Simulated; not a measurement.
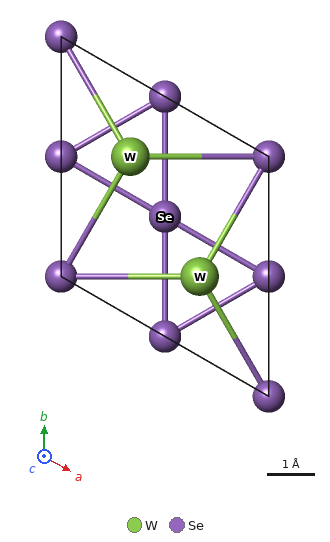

*The input geometry (ball-and-stick view of the cell of the calculation, along the c axis).*

# Single-point calculation of WSe$_{2}$

System: WSe$_{2}$ (6 atoms in the cell).
Method: DFT, PBE, plane waves, PAW, no spin polarisation.

The structure was made by a generator, so it may or may not be a known phase. Some settings of this run were made unusual or wrong on purpose.

## Input
```yaml
crystal:
  lattice:
    - [5.2003201848, 0.0, 0.0]
    - [-2.6001600924, 4.5036093879, 0.0]
    - [0.0, 0.0, 5.8516599783]
  atoms:
    - { symbol: W, position: [0.3333333333, 0.6666666667, 0.917587582] }
    - { symbol: W, position: [0.6666666667, 0.3333333333, 0.917587582] }
    - { symbol: Se, position: [0.0, 0.0, 0.7823381793] }
    - { symbol: Se, position: [0.5, 0.0, 0.2709939189] }
    - { symbol: Se, position: [0.0, 0.5, 0.2709939189] }
    - { symbol: Se, position: [0.5, 0.5, 0.2709939189] }
basis:
  ecutwfc: 420
kpoints:
  mp_grid: { grid: [1, 1, 1] }
hamiltonian:
  xc: pbe
scf:
  occupations: { method: gaussian, width: 0.1 }
  max_iter: 75
output:
  forces: true
  eigenvalues: true
  stress: true
```

Command:
```bash
dft run input.yaml --threads 1 --pin off --max-ram 2560MiB --backend cpu --events-out ev --progress --plain --runs-dir out
```

## What the program printed
```
Engine: dft, x86_64-unknown-linux-gnu
Pseudopotentials: kind: paw
Pseudopotential: W, paw, valence charge 14, recommended cutoff 420 eV (normal), W.paw
Pseudopotential: Se, paw, valence charge 16, recommended cutoff 420 eV (normal), Se.paw
Functional definition: PBE
  parameter kappa = 0.804
  parameter beta = 0.06672455060314922
  exchange = pbe_x(kappa = kappa, mu = beta*pi^2/3)
  correlation = pbe_c(beta = beta)
Crystal: 6 atoms, lattice volume = 137.047 Å³
Basis set: ecut = 420 eV, 2617 PW (Γ), exchange–correlation on 72×72×80 points (8 copies of the dense FFT grid, shifted against one another)
Bands: 56, of which v1, the nominal top of the filled ones, is band 46 counted from 1 (45 counted from 0)
Symmetry: 12 space group operations
Space group: P6mm (ITA 183), of the structure as read, at distance tolerance 5.2e-5 Å
k-points: 1
Non-local potential: W, projectors of the file, l = 0: 3, l = 1: 2, l = 2: 2, l = 3: 1
Non-local potential: Se, projectors of the file, l = 0: 2, l = 1: 2, l = 2: 3, l = 3: 1
PAW form: soft (Blöchl's): semilocal exchange-correlation on the pseudo side does not see the compensation charge
PAW one-centre angular grid: W, 590 points (default); XC on 64 Gauss nodes
PAW one-centre angular grid: Se, 590 points (default); XC on 64 Gauss nodes
Initial density: superposition of atomic densities (neutral atoms: chi_scale 0, normalization atom), corrected by the library's trained network
Initial wavefunctions: pseudopotential atomic-orbital guess
Functional: x = pbe(κ = 0.804, μ = 0.2195149727645171), c = pbe(β = 0.06672455060314922)
SCF iter   1: F=—  HF=-42640.680948 eV  |F-HF|=—  |Δ(HF+E_count)|=         —  Δρ=4.55e-2  dr2=9.59e0  ethr=1.77e-3  ⟨swp⟩=5.0  Hψ=210  notcnv=0
preconditioner: auto → LDOS  [insulator: Δε(μ)=0.711 eV  Ē_g=8.224 eV  σ=0.100 eV  W_gap=0.56  n_scr=28 (ndim 8)  ℏωp=19.0 eV  f_vac=0.031  D(μ)=30.21/eV (n_scr^D=562)  ε∞_Penn≈6.4  β→1.0]
SCF iter   2: F=—  HF=-42639.029050 eV  |F-HF|=—  |Δ(HF+E_count)|=    1.65e0  Δρ=3.42e-2  dr2=3.63e0  ethr=1.77e-3  ⟨swp⟩=3.0  Hψ=104  notcnv=0  defer=2
SCF iter   3: F=—  HF=-42639.069957 eV  |F-HF|=—  |Δ(HF+E_count)|=   4.09e-2  Δρ=2.84e-2  dr2=3.63e0  ethr=1.77e-3  ⟨swp⟩=3.0  Hψ=115  notcnv=0  defer=2
SCF iter   4: F=—  HF=-42638.658293 eV  |F-HF|=—  |Δ(HF+E_count)|=   4.12e-1  Δρ=1.98e-2  dr2=1.69e0  ethr=1.77e-3  ⟨swp⟩=3.0  Hψ=78  notcnv=0  defer=2
SCF iter   5: F=—  HF=-42638.483477 eV  |F-HF|=—  |Δ(HF+E_count)|=   1.75e-1  Δρ=1.41e-2  dr2=4.33e-1  ethr=1.77e-3  ⟨swp⟩=2.0  Hψ=74  notcnv=0  defer=2
automatic band count: iteration 5 solves 54 bands in place of 56: the levels show a gap, and the empty bands left out lie too high to hold charge; the band table lists the bands solved (type scf.n_extra_bands for more)
SCF iter   6: F=—  HF=-42638.431994 eV  |F-HF|=—  |Δ(HF+E_count)|=   5.15e-2  Δρ=7.34e-3  dr2=2.10e-1  ethr=4.71e-4  ⟨swp⟩=5.0  Hψ=151  notcnv=0  defer=2
automatic band count: iteration 6 solves 56 bands in place of 54: the levels no longer show a gap clear of their residuals, so the SCF keeps every band
SCF iter   7: F=—  HF=-42638.430075 eV  |F-HF|=—  |Δ(HF+E_count)|=   1.92e-3  Δρ=2.07e-3  dr2=9.05e-3  ethr=2.28e-4  ⟨swp⟩=2.0  Hψ=72  notcnv=0  defer=2
SCF iter   8: F=—  HF=-42638.432737 eV  |F-HF|=—  |Δ(HF+E_count)|=   2.66e-3  Δρ=1.77e-3  dr2=9.95e-3  ethr=9.83e-6  ⟨swp⟩=2.0  Hψ=87  notcnv=0  defer=2
SCF iter   9: F=—  HF=-42638.432558 eV  |F-HF|=—  |Δ(HF+E_count)|=   1.79e-4  Δρ=9.76e-4  dr2=2.78e-3  ethr=9.83e-6  ⟨swp⟩=1.0  Hψ=54  notcnv=0  defer=2
SCF iter  10: F=—  HF=-42638.433021 eV  |F-HF|=—  |Δ(HF+E_count)|=   4.63e-4  Δρ=6.45e-4  dr2=1.30e-3  ethr=3.03e-6  ⟨swp⟩=2.0  Hψ=84  notcnv=0  defer=2
SCF iter  11: F=—  HF=-42638.433140 eV  |F-HF|=—  |Δ(HF+E_count)|=   1.20e-4  Δρ=2.66e-4  dr2=1.73e-4  ethr=1.41e-6  ⟨swp⟩=2.0  Hψ=61  notcnv=0  defer=2
SCF iter  12: F=—  HF=-42638.433223 eV  |F-HF|=—  |Δ(HF+E_count)|=   8.29e-5  Δρ=9.06e-5  dr2=1.38e-5  ethr=1.88e-7  ⟨swp⟩=2.0  Hψ=94  notcnv=0  defer=2
SCF iter  13: F=—  HF=-42638.433227 eV  |F-HF|=—  |Δ(HF+E_count)|=   3.61e-6  Δρ=4.59e-5  dr2=6.86e-6  ethr=1.50e-8  ⟨swp⟩=2.0  Hψ=99  notcnv=0  defer=2
SCF iter  14: F=—  HF=-42638.433229 eV  |F-HF|=—  |Δ(HF+E_count)|=   2.35e-6  Δρ=1.87e-5  dr2=5.59e-7  ethr=7.45e-9  ⟨swp⟩=2.0  Hψ=68  notcnv=0  defer=2
SCF iter  15: F=—  HF=-42638.433230 eV  |F-HF|=—  |Δ(HF+E_count)|=   7.93e-7  Δρ=6.44e-6  dr2=1.09e-7  ethr=6.08e-10  ⟨swp⟩=2.0  Hψ=73  notcnv=0  defer=2
SCF iter  16: F=—  HF=-42638.433230 eV  |F-HF|=—  |Δ(HF+E_count)|=   1.16e-7  Δρ=6.34e-6  dr2=1.26e-7  ethr=1.09e-10  ⟨swp⟩=9.0  Hψ=236  notcnv=0
SCF iter  17: F=-42638.433230 eV  HF=-42638.433230 eV  |F-HF|=6.30e-9  |Δ(HF+E_count)|=   7.29e-9  Δρ=2.14e-6  dr2=1.45e-8  ethr=1.09e-10  ⟨swp⟩=3.0  Hψ=171  notcnv=0
SCF 1 converged in 17 iterations: F = -42638.433230 eV  dr2 = 1.45e-8
  greatest PAW one-centre occupation: 1.000 electrons in one spin orbital (limit 2), on the Se atom at site 4 (counted from 0), in its partial waves of l = 2
```

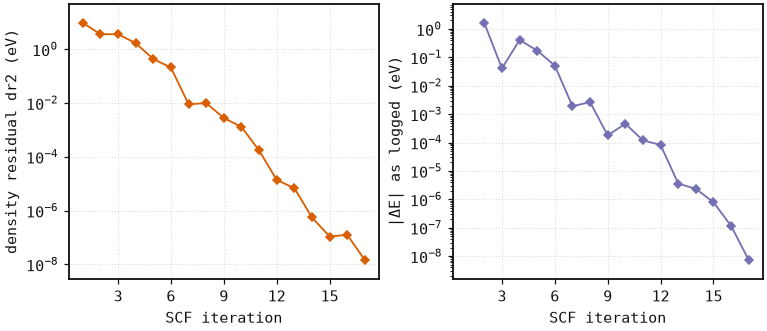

*Convergence of the self-consistent field: density residual dr2 and size of the energy change against the SCF iteration.*

The residual falls almost steadily, with no more than small rises.

```
SCF converged after 17 iterations
Free energy (F): -42638.433230 eV
Harris-Foulkes:  -42638.433230 eV  (|F-HF|=6.30e-9)
Internal energy: -42638.287884 eV  (E = F + TS)
E sigma→0 (E₀):  -42638.360557 eV
Entropy (-TS):   -0.145346 eV (-24.224 meV/atom)
Fermi energy:    12.136979 eV
--- Per-component energies (eV) ---
  E_band       = -1893.516970
  E_kinetic    = 1365.335728
  E_local      = -12320.957751  (includes V_loc(G=0)·N_el)
  E_nonlocal   = -2367.733619
  E_hartree    = 5839.693481
  E_xc         = -944.567847
  E_vxc        = -862.345375  (∫ρ·V_xc dr)
  E_paw        = -24777.273156  (= ΣΔE_a)
  E_vpaw       = 612.794501  (= ΣTr[D̂ρ^β])
  E_aug_tail   = -0.002511  (compensation charges beyond the density's cutoff)
  E_ewald      = -9432.782211
  E_smearing   = -0.145346  (= −TS)
  E_closure    = -0.000000  (closes the sum)
  Σ components = -42638.433230   (vs F -42638.433230, Δ=0.00e0)
--- Forces (eV/Å), atoms counted from 1 ---
  atom   1  W     -0.00000000    -0.00000000    -2.49257081
  atom   2  W      0.00000000     0.00000000    -2.49257081
  atom   3  Se     0.00000000     0.00000000     2.21441916
  atom   4  Se    -0.00000000     0.00000000     0.92355778
  atom   5  Se     0.00000000     0.00000000     0.92355778
  atom   6  Se     0.00000000     0.00000000     0.92355778
  max |Σ_I F_I| component: 4.91e-5 eV/Å
--- Stress (GPa, compression-positive) ---
       -3.089535       0.000000      -0.000000
       -0.000000      -3.089535       0.000000
       -0.000000       0.000000       1.535807
  P = ⅓ Tr σ = -1.5478 GPa (-15.478 kbar)
--- Band table (eV) ---
  k-point 0: bands = ["-61.6885", "-61.6620", "-39.4855", "-39.4678", "-39.4678", "-39.4303", "-39.4303", "-39.4004", "-39.3026", "-39.2810", "-39.2810", "-39.1865", "-39.1865", "-39.1787", "-39.1672", "-39.1481", "-39.1481", "-35.7199", "-35.7199", "-35.5798", "-35.5798", "-35.5326", "-26.3379", "-26.2646", "-25.9090", "-25.9090", "-25.6590", "-25.6590", "-7.0182", "-2.4679", "-2.4679", "-0.5858", "0.5105", "4.2211", "4.2211", "4.4030", "7.2764", "7.2764", "8.6635", "8.6635", "9.3026", "10.6786", "11.5734", "11.5734", "12.0882", "12.0882", "12.1387", "12.6678", "12.8448", "13.4421", "13.4421", "14.0705", "14.5886", "14.5886", "15.6676", "15.6676"]
```

## Outcome

```tsv
quantity	value
outcome	converged
space group (tolerance 0.01 Å)	P6mm (183)
electrons treated	92
free energy	−42638.4332 eV
Fermi energy	12.137 eV
gap on the k-point mesh	0.05 eV
pressure	−1.55 GPa
largest force (length of the vector)	2.493 eV/Å
hardware	1 thread of AMD EPYC (Zen 3), 32 GiB of memory available, shared host
wall time	1.3 s
peak memory	0.37 GiB
```

This input holds a deliberate fault: one k-point for a small cell (`kpoints.mp_grid.grid`). One point cannot sample the zone of a small cell. The program still converged, but the numbers can't be taken as results for the intended system.
